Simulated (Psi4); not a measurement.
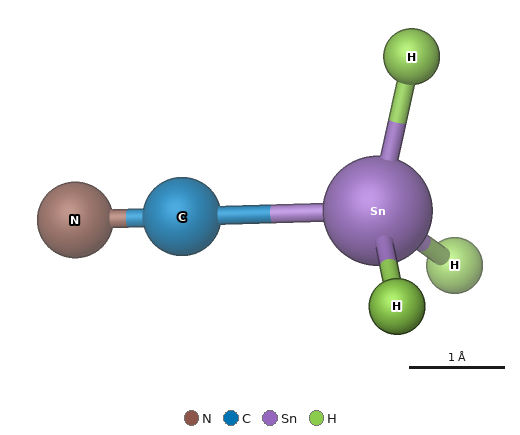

The structure as given in the input (ball-and-stick view, seen at a tilt). Sticks mark near contacts.

# CH3NSn: single-point calculation

The run: single-point calculation of CH3NSn, SMILES N#[C][SnH3]. Method and program: B2GP-PLYP/def2-TZVPP, RKS, dispersion D3(0), core potentials def2 (Psi4 1.11).

The geometry comes from this level: PBE0-D4/def2-TZVP.

The input (ch3nsn.json):
```
{
 "schema_name": "qcschema_input",
 "schema_version": 1,
 "molecule": {
  "schema_name": "qcschema_molecule",
  "schema_version": 2,
  "symbols": ["N", "C", "Sn", "H", "H", "H"],
  "geometry": [3.88716664, -1.74742975, 2.47686403, 2.17242915, -0.97906711, 1.37666548, -0.97113026, 0.41876331, -0.64779812, -0.27401029, 3.45838778, -1.38214569, -1.25421123, -1.44318384, -3.2395575, -3.48068655, 0.17139816, 1.32847747],
  "molecular_charge": 0,
  "molecular_multiplicity": 1
 },
 "driver": "energy",
 "model": {
  "method": "b2gpplyp-d3",
  "basis": "def2-TZVPP"
 },
 "keywords": {
  "scf_type": "df",
  "num_frozen_docc": 6,
  "dft_pruning_scheme": "none",
  "screening": "density",
  "dft_radial_scheme": "becke"
 }
}
```

Hardware: 1 thread of Intel Xeon @ 2.50GHz (Skylake/Cascade Lake), 64 GiB of memory available, shared host.

Run as:
```bash
psi4 --qcschema ch3nsn.json -n 1 --memory 1600MB
```

Output:
```
Psi4 1.11 release

   => Loading Basis Set <=

    Name: DEF2-TZVPP
    Role: ORBITAL
    Keyword: BASIS

    !!!  WARNING: ECP capability is in beta. Please check occupations closely.  !!!

   => B2GPPLYP-D3: Empirical Dispersion <=

        s6 =       0.560000
        s8 =       0.760000
       sr6 =       1.586000
    alpha6 =      14.000000
       sr8 =       1.000000

         ---------------------------------------------------------
                                   SCF
                              RKS Reference
                        1 Threads,   1525 MiB Core
         ---------------------------------------------------------

  ==> Geometry <==

    Molecular point group: c1
    Full point group: C1

    Geometry (in Bohr), charge = 0, multiplicity = 1:

       Center              X                  Y                   Z               Mass
    ------------   -----------------  -----------------  -----------------  -----------------
         N            4.162380976063    -1.856180824970     2.676877257130    14.003074004430
         C            2.447643486063    -1.087818184970     1.576678707130    12.000000000000
         SN          -0.695915923937     0.310012235030    -0.447784892870   119.902201630000
         H            0.001204046063     3.349636705030    -1.182132462870     1.007825032230
         H           -0.978996893937    -1.551934914970    -3.039544272870     1.007825032230
         H           -3.205472213937     0.062647085030     1.528490697130     1.007825032230

  Running in c1 symmetry.

  Rotational constants: A =      2.10073  B =      0.09639  C =      0.09639 [cm^-1]
  Rotational constants: A =  62978.25756  B =   2889.62939  C =   2889.61497 [MHz]
  Nuclear repulsion =  104.330604066466833

  Charge       = 0
  Multiplicity = 1
  Electrons    = 38
  Nalpha       = 19
  Nbeta        = 19

  ==> Algorithm <==

  SCF Algorithm Type is DF.
  DIIS enabled.
  MOM disabled.
  Fractional occupation disabled.
  Guess Type is SAD.
  Energy threshold   = 1.00e-06
  Density threshold  = 1.00e-06
  Integral threshold = 1.00e-12

  ==> Primary Basis <==

  Basis Set: DEF2-TZVPP
    Blend: DEF2-TZVPP
    Number of shells: 56
    Number of basis functions: 154
    Number of Cartesian functions: 176
    Spherical Harmonics?: true
    Max angular momentum: 3

  Core potential: DEF2-TZVPP
    Number of shells: 4
    Number of ECP primitives: 18
    Number of ECP core electrons: 28
    Max angular momentum: 3

  ==> DFT Potential <==

   => LibXC <=

    Version 7.1.2

   => Composite Functional: B2GPPLYP-D3ZERO2B <=

    B2GPPLYP Double Hybrid Exchange-Correlation Functional

    Deriv               =              1
    GGA                 =           TRUE
    Meta                =          FALSE

    Exchange Hybrid     =           TRUE
    MP2 Hybrid          =           TRUE

   => Exchange Functionals <=

    0.3500     XC_GGA_X_B88

   => Exact (HF) Exchange <=

    0.6500               HF

   => Correlation Functionals <=

    0.6400     XC_GGA_C_LYP

   => MP2 Correlation <=

    0.3600       MP2

   => LibXC Density Thresholds  <==

    XC_GGA_C_LYP:  1.00E-14
    XC_GGA_X_B88:  1.00E-15

   => Molecular Quadrature <=

    Radial Scheme          =          BECKE
    Pruning Scheme         =           NONE
    Nuclear Scheme         =       TREUTLER

    Blocking Scheme        =         OCTREE
    BS radius alpha        =              1
    Pruning alpha          =              1
    Radial Points          =             75
    Spherical Points       =            302
    Total Points           =         117295
    Total Blocks           =            927
    Max Points             =            256
    Max Functions          =            152
    Weights Tolerance      =       1.00E-15

   => Loading Basis Set <=

    Name: (DEF2-TZVPP AUX)
    Role: JKFIT
    Keyword: DF_BASIS_SCF

  ==> Integral Setup <==

  DFHelper Memory: AOs need 0.079 GiB; user supplied 0.726 GiB.
  SCF_SUBTYPE=INCORE selected. In-core MEM_DF algorithm will be used.
  Using in-core AOs.

  ==> MemDFJK: Density-Fitted J/K Matrices <==

    J tasked:                   Yes
    K tasked:                   Yes
    wK tasked:                   No
    Memory [MiB]:               743
    Algorithm:                 Core
    Schwarz Cutoff:           1E-12
    Mask sparsity (%):       4.3599
    Fitting Condition:        1E-10

   => Auxiliary Basis Set <=

  Basis Set: (DEF2-TZVPP AUX)
    Blend: DEF2-UNIVERSAL-JKFIT
    Number of shells: 114
    Number of basis functions: 424
    Number of Cartesian functions: 551
    Spherical Harmonics?: true
    Max angular momentum: 5

  Cached 100.0% of DFT collocation blocks in 0.391 [GiB].

  Minimum eigenvalue in the overlap matrix is 4.9619094700E-04.
  Reciprocal condition number of the overlap matrix is 8.9489203682E-05.
    Using symmetric orthogonalization.

  ==> Pre-Iterations <==

  SCF Guess: Superposition of Atomic Densities via on-the-fly atomic UHF (no occupation information).

 WARNING: Atomic UHF is not converging! Try casting from a smaller basis or call Rob at CCMST.
   -------------------------
    Irrep   Nso     Nmo
   -------------------------
     A        154     154
   -------------------------
    Total     154     154
   -------------------------

  ==> Iterations <==

                           Total Energy        Delta E     RMS |[F,P]|

   @DF-RKS iter SAD:  -306.28162628427896   -3.06282e+02   0.00000e+00
   @DF-RKS iter   1:  -308.20467432139623   -1.92305e+00   3.40109e-03 DIIS/ADIIS
   @DF-RKS iter   2:  -308.28598569871400   -8.13114e-02   2.14537e-03 DIIS/ADIIS
   @DF-RKS iter   3:  -308.32168726556279   -3.57016e-02   1.10992e-04 DIIS/ADIIS
   @DF-RKS iter   4:  -308.32175755493296   -7.02894e-05   9.80074e-05 DIIS
   @DF-RKS iter   5:  -308.32184595997842   -8.84050e-05   2.56933e-05 DIIS
   @DF-RKS iter   6:  -308.32185348608579   -7.52611e-06   5.79248e-06 DIIS
   @DF-RKS iter   7:  -308.32185389318397   -4.07098e-07   1.14959e-06 DIIS
   @DF-RKS iter   8:  -308.32185392023717   -2.70532e-08   3.32778e-07 DIIS
  Energy and wave function converged.

  ==> Post-Iterations <==

   Electrons on quadrature grid:
      Ntotal   =   37.9999983610 ; deviation = -1.639e-06

    Orbital Energies [Eh]
    ---------------------

    Doubly Occupied:

       1A    -15.032891     2A    -10.798554     3A     -5.572310
       4A     -3.829013     5A     -3.826023     6A     -3.826022
       7A     -1.237652     8A     -1.233153     9A     -1.233152
      10A     -1.228076    11A     -1.228074    12A     -1.080948
      13A     -0.681653    14A     -0.534693    15A     -0.453539
      16A     -0.446523    17A     -0.446510    18A     -0.410937
      19A     -0.410922

    Virtual:

      20A      0.030985    21A      0.048154    22A      0.048187
      23A      0.058256    24A      0.097313    25A      0.097315
      26A      0.133597    27A      0.147704    28A      0.147734
      29A      0.186269    30A      0.272804    31A      0.272816
      32A      0.312672    33A      0.328585    34A      0.328631
      35A      0.362279    36A      0.369770    37A      0.369835
      38A      0.404820    39A      0.468255    40A      0.471682
      41A      0.471748    42A      0.480862    43A      0.573532
      44A      0.573544    45A      0.603406    46A      0.663583
      47A      0.663662    48A      0.714957    49A      0.770273
      50A      0.770301    51A      0.777400    52A      0.804640
      53A      0.804836    54A      0.914076    55A      0.914193
      56A      0.931935    57A      1.031072    58A      1.060874
      59A      1.060938    60A      1.063015    61A      1.091687
      62A      1.091750    63A      1.117949    64A      1.175081
      65A      1.175253    66A      1.194563    67A      1.207259
      68A      1.207298    69A      1.287631    70A      1.367285
      71A      1.368191    72A      1.368553    73A      1.391926
      74A      1.392879    75A      1.572749    76A      1.613293
      77A      1.613354    78A      1.640402    79A      1.733288
      80A      1.733351    81A      1.894965    82A      1.895000
      83A      2.103983    84A      2.221662    85A      2.436469
      86A      2.471634    87A      2.472008    88A      2.501683
      89A      2.502240    90A      2.512635    91A      2.524777
      92A      2.644434    93A      2.664300    94A      2.664493
      95A      2.727725    96A      2.816709    97A      2.816776
      98A      2.827691    99A      2.830931   100A      2.986654
     101A      2.986880   102A      3.174363   103A      3.174772
     104A      3.218594   105A      3.219314   106A      3.298558
     107A      3.345972   108A      3.346020   109A      3.390400
     110A      3.434066   111A      3.434295   112A      3.458590
     113A      3.525739   114A      3.525832   115A      3.569491
     116A      3.579629   117A      3.579908   118A      3.636141
     119A      3.636360   120A      3.660363   121A      3.676058
     122A      3.779020   123A      3.910646   124A      3.910690
     125A      3.991153   126A      4.004352   127A      4.102590
     128A      4.102668   129A      4.123868   130A      4.123935
     131A      4.173988   132A      4.179281   133A      4.208222
     134A      4.452879   135A      4.684707   136A      4.684955
     137A      4.712492   138A      4.712653   139A      4.827393
     140A      4.831975   141A      4.832034   142A      5.178775
     143A      5.178800   144A      5.713947   145A      5.717425
     146A      5.717559   147A      6.063534   148A     23.028302
     149A     32.715411   150A     37.115952   151A     37.453390
     152A     37.453458   153A     37.564915   154A    113.297302

    Final Occupation by Irrep:
              A
    DOCC [    19 ]
    NA   [    19 ]
    NB   [    19 ]

  @DF-RKS Final Energy:  -308.32185392023717

   => Energetics <=

    Nuclear Repulsion Energy =            104.3306040664668330
    One-Electron Energy =                -710.1890582822811666
    Two-Electron Energy =                 308.9087043178117824
    DFT Exchange-Correlation Energy =     -11.3714073935616256
    Empirical Dispersion Energy =          -0.0006966286729547
    VV10 Nonlocal Energy =                  0.0000000000000000
    Total Energy =                       -308.3218539202371744

Computation Completed

Properties will be evaluated at   0.000000,   0.000000,   0.000000 [a0]

Properties computed using the SCF density matrix

 Multipole Moments:

 ------------------------------------------------------------------------------------
     Multipole            Electronic (a.u.)      Nuclear  (a.u.)        Total (a.u.)
 ------------------------------------------------------------------------------------

 L = 1.  Multiply by 2.5417464519 to convert [e a0] to [Debye]
 Dipole X            :        -25.7124772           24.3291124           -1.3833649
 Dipole Y            :         11.4567366          -10.8395568            0.6171797
 Dipole Z            :        -16.5434066           15.6537594           -0.8896473
 Magnitude           :                                                    1.7567246

 ------------------------------------------------------------------------------------

	total time  =          9 seconds =       0.15 minutes

   => Loading Basis Set <=

    Name: (DEF2-TZVPP AUX)
    Role: RIFIT
    Keyword: DF_BASIS_MP2

	 --------------------------------------------------------
	                          DF-MP2
	      2nd-Order Density-Fitted Moller-Plesset Theory
	              RMP2 Wavefunction,   1 Threads

	 --------------------------------------------------------

   => Auxiliary Basis Set <=

  Basis Set: (DEF2-TZVPP AUX)
    Blend: DEF2-TZVPP-RI
    Number of shells: 112
    Number of basis functions: 426
    Number of Cartesian functions: 559
    Spherical Harmonics?: true
    Max angular momentum: 5

	 --------------------------------------------------------
	                 NBF =   154, NAUX =   426
	 --------------------------------------------------------
	   CLASS    FOCC     OCC    AOCC    AVIR     VIR    FVIR
	   PAIRS       6      19      13     135     135       0
	 --------------------------------------------------------

	-----------------------------------------------------------
	 ==================> DF-MP2 Energies <====================
	-----------------------------------------------------------
	 Reference Energy          =    -308.3218539202371744 [Eh]
	 Singles Energy            =      -0.0000000000000000 [Eh]
	 Same-Spin Energy          =      -0.2173630625935586 [Eh]
	 Opposite-Spin Energy      =      -0.5564305249677719 [Eh]
	 Correlation Energy        =      -0.7737935875613305 [Eh]
	 Total Energy              =    -309.0956475077985033 [Eh]
	-----------------------------------------------------------
	 ================> DF-SCS-MP2 Energies <==================
	-----------------------------------------------------------
	 SCS Same-Spin Scale       =       0.3333333333333333 [-]
	 SCS Opposite-Spin Scale   =       1.2000000000000000 [-]
	 SCS Same-Spin Energy      =      -0.0724543541978529 [Eh]
	 SCS Opposite-Spin Energy  =      -0.6677166299613263 [Eh]
	 SCS Correlation Energy    =      -0.7401709841591791 [Eh]
	 SCS Total Energy          =    -309.0620249043963668 [Eh]
	-----------------------------------------------------------

    B2GPPLYP-D3 Energy Summary
    --------------------------
    DFT Reference Energy                  =  -308.3218539202371744
    Scaled MP2 Correlation                =    -0.2785656915220790
    @Final double-hybrid DFT total energy =  -308.6004196117592642

	total time  =          0 seconds =       0.00 minutes

    Psi4 run time: 0:00:09.15
```

File result.json:
```
{
 "driver": "energy",
 "model": {
  "method": "b2gpplyp-d3",
  "basis": "def2-TZVPP"
 },
 "success": true,
 "return_result": -308.60041961175926,
 "properties": {
  "calcinfo_nbasis": 154,
  "calcinfo_nmo": 154,
  "calcinfo_nalpha": 19,
  "calcinfo_nbeta": 19,
  "calcinfo_natom": 6,
  "nuclear_repulsion_energy": 104.33060406646683,
  "return_energy": -308.60041961175926,
  "scf_one_electron_energy": -710.1890582822812,
  "scf_two_electron_energy": 308.9087043178118,
  "scf_xc_energy": -11.371407393561626,
  "scf_dispersion_correction_energy": -0.0006966286729547328,
  "scf_dipole_moment": [-1.3833648524110664, 0.6171797303239597, -0.8896472864653653],
  "scf_total_energy": -308.3218539202372,
  "scf_iterations": 8
 }
}
```

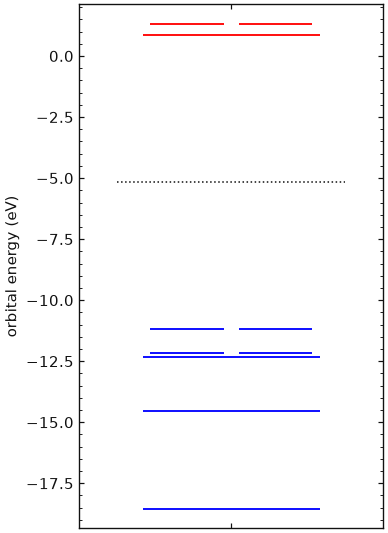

Orbital energies near the frontier; the dotted line parts filled from empty levels, and levels within 0.02 eV of each other stand side by side. Highest filled −11.18 eV, lowest empty 0.84 eV, 12.02 eV apart.

Summary:

| quantity | value |
| --- | --- |
| outcome | converged |
| total energy | −308.600420 hartree |
| SCF energy | −308.321854 hartree |
| dispersion energy | −0.000697 hartree |
| basis functions | 154 |
| HOMO | −11.18 eV |
| LUMO | 0.84 eV |
| wall time | 11 s |
| peak memory | 0.69 GiB |

Remarks:

Settings chosen away from the usual ones: dft_pruning_scheme set to none; screening set to density; dft_radial_scheme set to becke.
